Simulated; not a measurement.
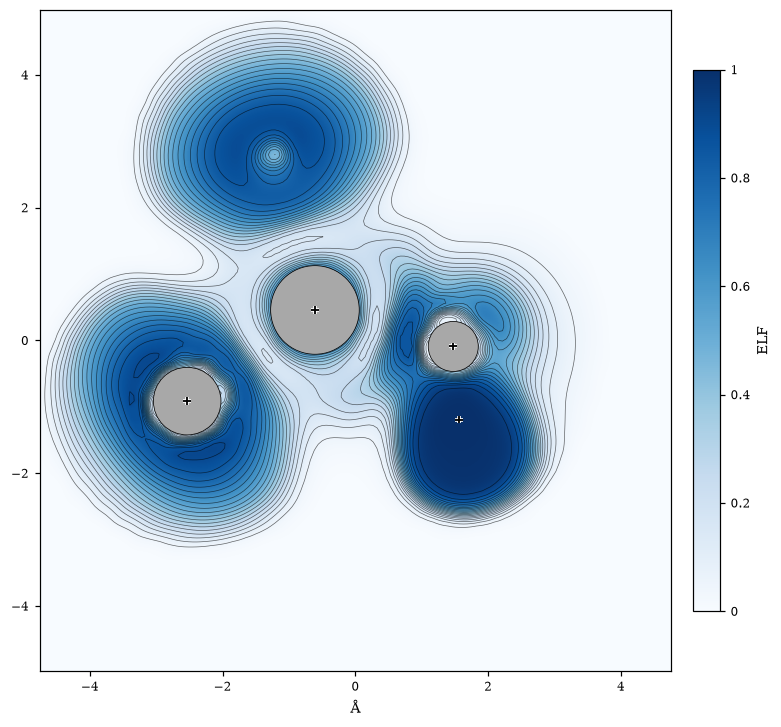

The ELF on a plane through atoms (crosses mark nuclei in the plane; grey discs cover the cores).

Level of theory: RKS PBE/def2-SVP.

Candidates:
A. CH4Cl2FIn
B. CH4Sn···HCl

Q: Which system is this?

A: Candidate A: CH4Cl2FIn on the plane of atoms Cl3, In1 and C4, which holds In, Cl, C and H. C–In (2.15 Å): the ELF peaks at about 0.85 in the valence shell of C, 0.6 Å from its nucleus, and drops to about 0.20 between the two atoms. In–Cl (2.36 Å): the ELF peaks at about 0.80 in the valence shell of Cl, 0.8 Å from its nucleus, and drops to about 0.15 between the two atoms.

Run times: of two timed runs behind this (PBE/def2-SVP relaxation), the shorter took 18 s of wall time and the longer 24 s, on 1 to 4 threads of Arm Neoverse V1 or Arm Neoverse V2. Shared hosts; development build.
